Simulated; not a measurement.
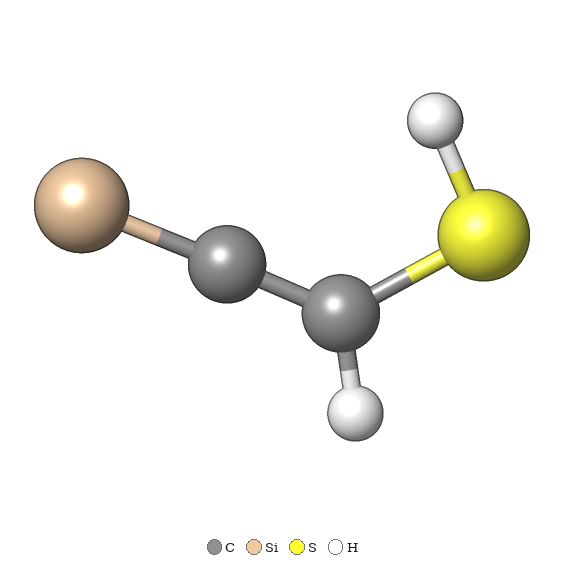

The computed structure is the end point of a PBE0-D4/def2-TZVP optimisation. No frequency run is at hand to confirm it as a minimum. Level of theory: RKS PBE0-D4/def2-TZVPP.

> Estimate the HOMO–LUMO gap.

3.38 eV.

> What is the HOMO energy (Kohn–Sham orbital)?

−6.24 eV.

Cost: the PBE0-D4/def2-TZVPP run behind this (6 atoms in its input) needed 2.6 s of wall time on 2 threads of Arm Neoverse V1. The host was shared, and the program was a development build.
